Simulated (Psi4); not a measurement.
CHNO (ynol-type tautomer), SMILES N#CO, geometry in Å:

```xyz
4

N     -1.2647    -0.1638     0.9200
C     -0.3630     0.0499     0.2388
O      0.6198     0.3465    -0.5439
H      1.2737    -0.3612    -0.5509
```

Unscaled harmonic wavenumbers and double-harmonic intensities, ωB97X-D/def2-TZVP (dispersion in the functional's name) in Psi4, at a geometry relaxed at this level, isolated molecule. Lorentzian lines of 12 cm⁻¹ full width. Close modes add up in the curve.

**Which lines are the most intense, and is the structure a minimum?**

The most intense lines lie at 3839.0 cm⁻¹ (162.0 km/mol), 2419.0 cm⁻¹ (140.9 km/mol) and 1252.1 cm⁻¹ (91.9 km/mol). It has no imaginary mode, so it is a minimum.

| cm⁻¹ | km/mol |
| --- | --- |
| 469.5 | 15.9 |
| 529.4 | 5.0 |
| 1125.9 | 78.1 |
| 1252.1 | 91.9 |
| 2419.0 | 140.9 |
| 3839.0 | 162.0 |

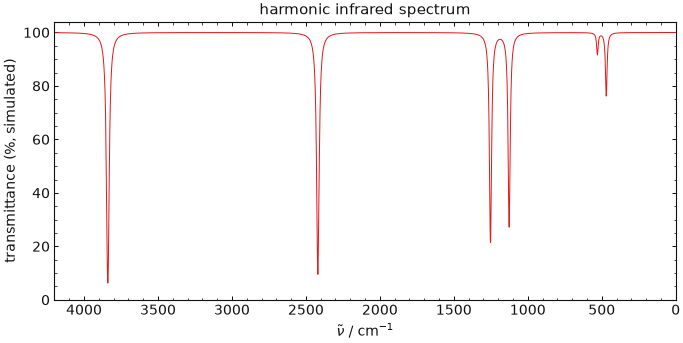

The Psi4 run behind this (4 atoms in its input) needed 85 s of wall time on one thread of Intel Xeon 6975P-C (Granite Rapids). Launch command: `psi4 -n 1 job.dat job.out`. The host was shared, so the time is rough.
